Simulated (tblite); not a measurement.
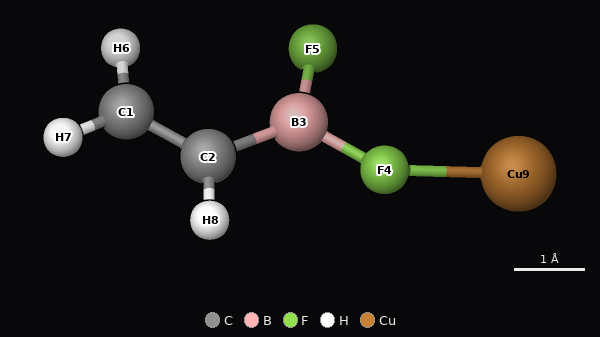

The structure as given in the input (ball-and-stick view, seen at a tilt; atoms are numbered from 1 in the order of the input). Sticks mark near contacts.

## Frequency calculation, with input and output: C$_{2}$H$_{3}$BCuF$_{2}$ (charge +1)

The run: frequency calculation of C$_{2}$H$_{3}$BCuF$_{2}$, charge +1. Method and program: GFN2-xTB harmonic vibrations, gas phase (tblite 0.8.0).

### The input
```
{"job": {"kind": "ir", "xc": "GFN2-xTB", "basis": "xTB"}, "charge": 1, "multiplicity": 1}
C     -1.195141     0.476337    -0.090600
C     -0.325891    -0.472169     0.288120
B      1.182035    -0.262652     0.298985
F      2.083480    -1.265547     0.707430
F      1.861784     0.795448    -0.037067
H     -0.861388     1.449424    -0.413312
H     -2.259453     0.305368    -0.086092
H     -0.717754    -1.431065     0.601339
Cu     3.956504    -1.776743     0.988076
```

The first line tells a small driver script what to run in tblite; the rest is the geometry in Å.

Run on 1 CPU thread, shared host.

Command:
```bash
OMP_NUM_THREADS=1 python <driver script> task.json out
```

### Output
```
mode    cm-1     km/mol
  1      35.7      5.78
  2      52.2      5.59
  3     128.9      0.24
  4     143.8      7.63
  5     215.2      4.30
  6     331.4      7.70
  7     403.5     45.62
  8     487.7      2.88
  9     632.4    102.24
 10     713.4     95.60
 11     955.1      6.29
 12     978.4    405.24
 13    1009.5     16.20
 14    1020.5     42.16
 15    1274.5     14.36
 16    1356.4    138.47
 17    1399.4    311.18
 18    1608.4    108.49
 19    3070.2      2.99
 20    3097.9      1.89
 21    3132.4      0.86
ZPE 131.870  H(298)-E 154.716  G(298)-E 44.783 kJ/mol  S 368.72 J/(mol K)
```

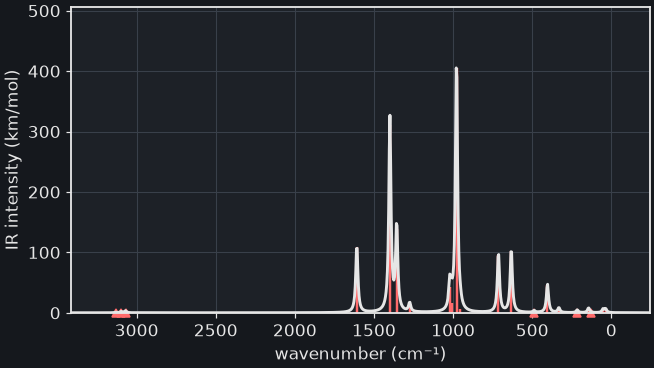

Harmonic infrared spectrum, unscaled: sticks (degenerate modes added up, dark ones marked on the axis) with a Lorentzian envelope of 16 cm⁻¹ full width, scaled to the tallest stick. 21 modes from 36 to 3132 cm⁻¹, none imaginary. The strongest line is at 978 cm⁻¹ (405 km/mol).

### Results in brief

| quantity | value |
| --- | --- |
| outcome | converged |
| total energy | −544.3743 eV |
| zero-point energy | 31.5180 kcal/mol |
| peak memory | 0.36 GiB |

Cost: the GFN2-xTB harmonic vibrations run behind this (9 atoms in its input) took 0.22 s of wall time on one thread of Arm Neoverse V1. The machine was shared, so the time is rough.
